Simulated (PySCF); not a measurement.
**NMR shielding calculation of C₆H₇FOSi**

C₆H₇FOSi, SMILES Fc1cccc(O[SiH3])c1, computed with GIAO BP86/pcSseg-1 NMR shielding, non-relativistic, gas phase (PySCF 2.14.0).

The geometry comes from this level: GFN2-xTB. Figures and captions count atoms from 1; the log counts them from 0 in places.

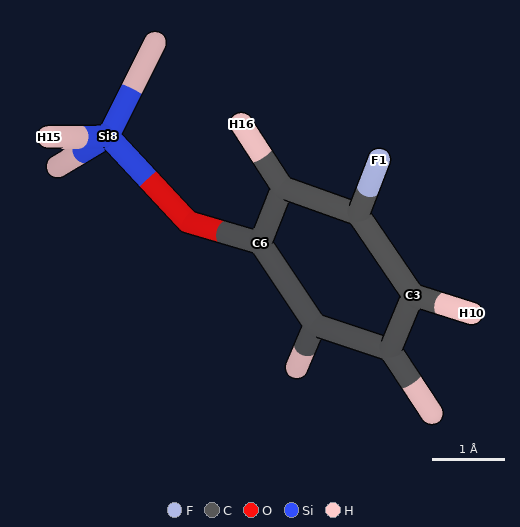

The structure (stick view, seen at a tilt; atoms are numbered from 1 in the order of the input).

The input:
```
{"job": {"kind": "nmr", "xc": "BP86", "basis": "pcSseg-1", "pop": false}, "charge": 0, "multiplicity": 1}
F     -2.037326     2.224352     0.894385
C     -1.560232     1.094186     0.331243
C     -2.431955     0.262669    -0.345934
C     -1.921657    -0.891636    -0.916094
C     -0.579044    -1.198085    -0.808137
C      0.285642    -0.346961    -0.120874
O      1.580795    -0.689903    -0.044617
Si     2.900243    -0.015202     0.634725
C     -0.212938     0.815071     0.456585
H     -3.476054     0.519365    -0.419808
H     -2.580163    -1.558861    -1.450349
H     -0.175511    -2.095219    -1.250321
H      3.880061    -1.017859     0.253712
H      2.724809     0.113615     2.082193
H      3.158952     1.305233     0.058408
H      0.436780     1.488180     0.992519
```

The first line tells a small driver script what to run in PySCF; the rest is the geometry in Å.

Launched with:
```bash
OMP_NUM_THREADS=1 python <driver script> task.json out
```

Output:
```
coarse grid: 14656 points
cycle   1  E = -697.1624231904  dE =  1.366e+00  |g| = 8.826e-01  |ddm| = 4.060e+00
cycle   2  E = -696.7608100199  dE =  4.016e-01  |g| = 1.677e+00  |ddm| = 2.532e+00
cycle   3  E = -697.2833642713  dE = -5.226e-01  |g| = 3.310e-01  |ddm| = 2.043e+00
cycle   4  E = -697.3076180585  dE = -2.425e-02  |g| = 9.936e-02  |ddm| = 4.116e-01
cycle   5  E = -697.3093972099  dE = -1.779e-03  |g| = 5.648e-02  |ddm| = 1.384e-01
cycle   6  E = -697.3102312867  dE = -8.341e-04  |g| = 1.419e-02  |ddm| = 6.505e-02
cycle   7  E = -697.3102765941  dE = -4.531e-05  |g| = 6.324e-03  |ddm| = 1.691e-02
cycle   8  E = -697.3102871205  dE = -1.053e-05  |g| = 9.552e-04  |ddm| = 6.051e-03
cycle   9  E = -697.3102872126  dE = -9.212e-08  |g| = 7.327e-04  |ddm| = 1.653e-03
final grid: 139592 points
cycle  10  E = -697.4041283562  dE = -3.907e-05  |g| = 7.947e-03  |ddm| = 4.794e-02
cycle  11  E = -697.4040867066  dE =  4.165e-05  |g| = 1.648e-02  |ddm| = 2.036e-02
cycle  12  E = -697.4041389184  dE = -5.221e-05  |g| = 2.238e-03  |ddm| = 1.564e-02
cycle  13  E = -697.4041401681  dE = -1.250e-06  |g| = 6.227e-04  |ddm| = 2.807e-03
cycle  14  E = -697.4041402090  dE = -4.093e-08  |g| = 2.797e-04  |ddm| = 7.741e-04
cycle  15  E = -697.4041402662  dE = -5.714e-08  |g| = 5.194e-05  |ddm| = 3.152e-04
cycle  16  E = -697.4041402668  dE = -6.239e-10  |g| = 2.082e-05  |ddm| = 6.373e-05
```

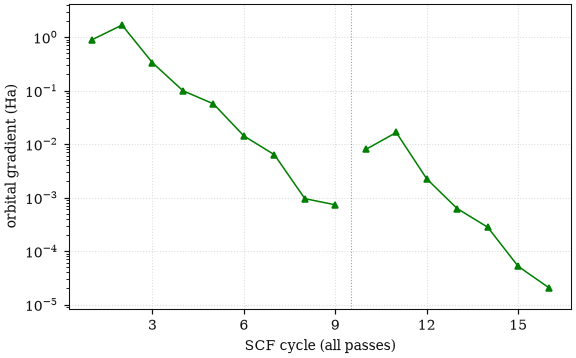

Convergence of the self-consistent field: orbital gradient against the SCF cycle. The dotted line marks the change from a coarse to the final integration grid. The first 9 cycles use a coarse grid, the final grid takes over at cycle 10, and the field converges after 16 cycles in all.

```
converged SCF energy = -697.4041402668

GIAO shielding tensors (ppm)
atom      isotropic    diamagn.    paramagn.     s11        s22        s33       span
  0 F      264.104     477.599    -213.495    183.623    269.756    338.933    155.310
  1 C        9.134     251.601    -242.467    -68.108     22.943     72.566    140.674
  2 C       70.959     257.475    -186.515     -8.834     58.570    163.142    171.977
  3 C       49.278     255.184    -205.906    -55.753     32.877    170.710    226.463
  4 C       63.603     253.884    -190.281    -20.320     53.036    158.092    178.412
  5 C       20.591     253.347    -232.756    -62.517     18.370    105.920    168.438
  6 O      226.228     397.963    -171.735    135.103    235.291    308.291    173.188
  7 Si     377.072     880.778    -503.706    335.528    342.906    452.781    117.253
  8 C       78.127     261.252    -183.125     14.285     66.393    153.704    139.418
  9 H       24.919      29.345      -4.426     21.817     25.549     27.392      5.576
 10 H       24.341      29.901      -5.560     21.314     24.956     26.754      5.440
 11 H       24.865      32.145      -7.281     21.446     24.786     28.363      6.917
 12 H       26.535      28.854      -2.319     22.423     25.481     31.701      9.278
 13 H       26.352      29.449      -3.097     23.370     24.636     31.049      7.680
 14 H       26.352      29.484      -3.131     23.372     24.638     31.047      7.675
 15 H       25.353      33.740      -8.387     21.509     24.960     29.590      8.080
```

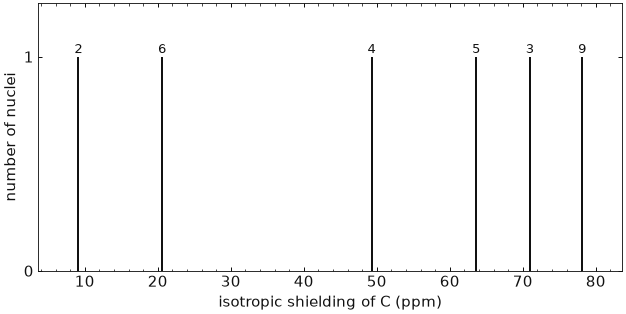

Isotropic shieldings of the carbon nuclei in this fixed geometry, labelled by atom number; shielding grows to the right, so chemical shift grows to the left. The least shielded is C2 (9.1 ppm), the most shielded C9 (78.1 ppm).

Key numbers:

| quantity | value |
| --- | --- |
| outcome | converged |
| total energy | −697.404140 hartree |
| HOMO | −5.91 eV |
| LUMO | −1.35 eV |
| dipole moment | 1.14 D |
| isotropic shielding, F | 264.1 ppm |
| isotropic shielding, C | 9.1 to 78.1 ppm |
| isotropic shielding, O | 226.2 ppm |
| isotropic shielding, Si | 377.1 ppm |
| isotropic shielding, H | 24.3 to 26.5 ppm |
| hardware | 1 CPU thread, shared host |
| wall time | 32 s |
| peak memory | 0.73 GiB |

Notes:

Settings chosen away from the usual ones: BP86/pcSseg-1.

Hardware: one thread of Arm Neoverse V2. The machine was shared with other jobs.
